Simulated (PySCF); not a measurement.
# Run report: C5H10O, NMR shielding calculation

System: C5H10O.
Method: GIAO B97-2/pcSseg-1 NMR shielding, non-relativistic, gas phase (PySCF 2.14.0).

The geometry comes from this level: PBE0-D3(BJ)/def2-SVP. Figures and captions count atoms from 1; the log counts them from 0 in places.

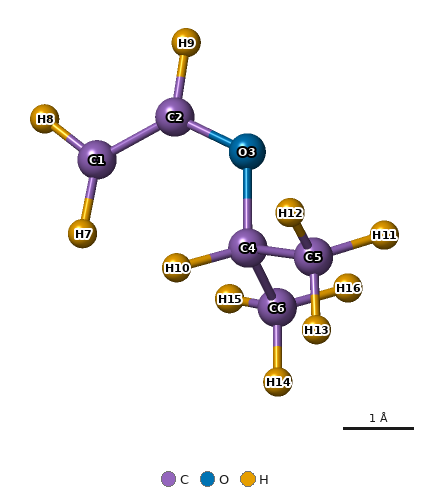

Figure 1. The structure (ball-and-stick view, seen at a tilt; atoms are numbered from 1 in the order of the input). Bond lengths as drawn: C–C 1.34 to 1.52 Å, C–H 1.09 to 1.11 Å and C–O 1.34 to 1.42 Å.

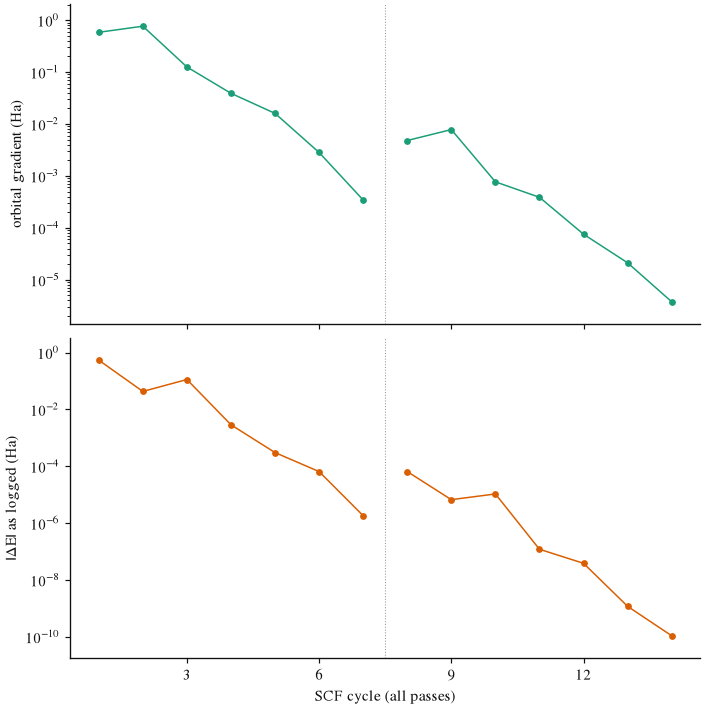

Figure 2. Convergence of the self-consistent field: orbital gradient and size of the energy change against the SCF cycle. The dotted line marks the change from a coarse to the final integration grid. The first 7 cycles use a coarse grid, the final grid takes over at cycle 8, and the field converges after 14 cycles in all.

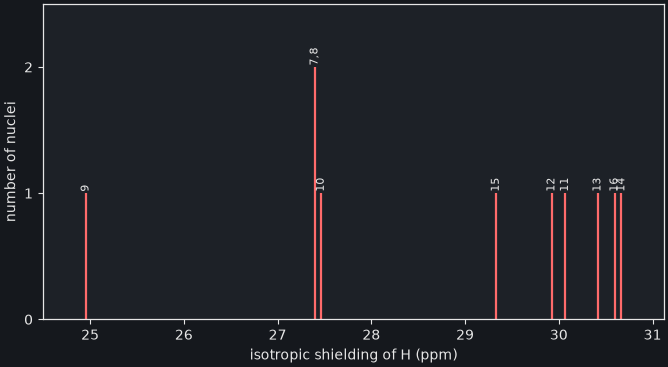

Figure 3. Isotropic shieldings of the hydrogen nuclei in this fixed geometry, labelled by atom number; shielding grows to the right, so chemical shift grows to the left. The least shielded is H9 (25.0 ppm), the most shielded H14 (30.7 ppm).

The input and output of the run follow.

**The input**
```
{"job": {"kind": "nmr", "xc": "B97-2", "basis": "pcSseg-1", "pop": false}, "charge": 0, "multiplicity": 1}
C      2.237324    -0.676466     0.448212
C      1.452709     0.114765     1.190099
O      0.241890     0.615398     0.906003
C     -0.380966     0.285333    -0.330281
C     -1.392971     1.378764    -0.601013
C     -1.010727    -1.095641    -0.258745
H      1.961716    -1.053768    -0.537609
H      3.211031    -0.964370     0.845436
H      1.775511     0.458098     2.178554
H      0.389094     0.303963    -1.124146
H     -2.148761     1.404509     0.198807
H     -0.899704     2.360470    -0.639570
H     -1.904202     1.204354    -1.558897
H     -1.495112    -1.348397    -1.213803
H     -0.262509    -1.869160    -0.036855
H     -1.774298    -1.117856     0.533822
```

The first line tells a small driver script what to run in PySCF; the rest is the geometry in Å.

Command:
```bash
OMP_NUM_THREADS=1 python <driver script> task.json out
```

**The program's output**
```
coarse grid: 12720 points
cycle   1  E = -271.5034950664  dE =  5.393e-01  |g| = 5.838e-01  |ddm| = 3.317e+00
cycle   2  E = -271.4605955370  dE =  4.290e-02  |g| = 7.655e-01  |ddm| = 1.001e+00
cycle   3  E = -271.5732347927  dE = -1.126e-01  |g| = 1.254e-01  |ddm| = 6.299e-01
cycle   4  E = -271.5761101442  dE = -2.875e-03  |g| = 3.900e-02  |ddm| = 1.100e-01
cycle   5  E = -271.5764125926  dE = -3.024e-04  |g| = 1.601e-02  |ddm| = 4.083e-02
cycle   6  E = -271.5764775324  dE = -6.494e-05  |g| = 2.827e-03  |ddm| = 1.418e-02
cycle   7  E = -271.5764793531  dE = -1.821e-06  |g| = 3.434e-04  |ddm| = 2.160e-03
final grid: 120968 points
cycle   8  E = -271.6187460789  dE = -6.507e-05  |g| = 4.811e-03  |ddm| = 3.103e-02
cycle   9  E = -271.6187394021  dE =  6.677e-06  |g| = 7.809e-03  |ddm| = 8.025e-03
cycle  10  E = -271.6187499997  dE = -1.060e-05  |g| = 7.690e-04  |ddm| = 5.456e-03
cycle  11  E = -271.6187501197  dE = -1.200e-07  |g| = 3.878e-04  |ddm| = 1.015e-03
cycle  12  E = -271.6187501582  dE = -3.854e-08  |g| = 7.537e-05  |ddm| = 3.198e-04
cycle  13  E = -271.6187501594  dE = -1.181e-09  |g| = 2.122e-05  |ddm| = 6.865e-05
cycle  14  E = -271.6187501595  dE = -1.089e-10  |g| = 3.770e-06  |ddm| = 1.896e-05
converged SCF energy = -271.6187501595

GIAO shielding tensors (ppm)
atom      isotropic    diamagn.    paramagn.     s11        s22        s33       span
  0 C       98.863     258.839    -159.976      6.760    118.328    171.501    164.742
  1 C       29.325     249.466    -220.141    -79.571     62.504    105.042    184.613
  2 O      168.186     400.201    -232.015     81.169    160.849    262.539    181.370
  3 C      116.731     247.161    -130.431     85.355    110.547    154.289     68.934
  4 C      159.550     246.527     -86.977    142.571    152.734    183.346     40.775
  5 C      164.622     249.669     -85.047    145.920    162.905    185.041     39.121
  6 H       27.395      33.841      -6.446     24.819     25.391     31.976      7.157
  7 H       27.396      28.920      -1.524     25.684     26.302     30.202      4.518
  8 H       24.952      29.396      -4.444     21.411     26.348     27.098      5.687
  9 H       27.462      34.304      -6.842     24.900     27.964     29.523      4.623
 10 H       30.067      29.768       0.299     27.082     28.172     34.947      7.865
 11 H       29.923      29.509       0.414     25.904     27.592     36.272     10.368
 12 H       30.414      29.319       1.095     26.419     28.337     36.486     10.067
 13 H       30.669      30.725      -0.056     26.954     28.174     36.879      9.925
 14 H       29.329      31.915      -2.586     23.893     29.746     34.349     10.456
 15 H       30.595      30.948      -0.353     27.525     28.409     35.851      8.326
```

**Summary**

| quantity | value |
| --- | --- |
| outcome | converged |
| total energy | −271.618750 hartree |
| HOMO | −6.29 eV |
| LUMO | 0.91 eV |
| dipole moment | 1.07 D |
| isotropic shielding, C | 29.3 to 164.6 ppm |
| isotropic shielding, O | 168.2 ppm |
| isotropic shielding, H | 25.0 to 30.7 ppm |
| hardware | 1 CPU thread, shared host |
| wall time | 26 s |
| peak memory | 0.74 GiB |

Hardware used: one thread of Arm Neoverse N1. The machine was shared with other jobs.
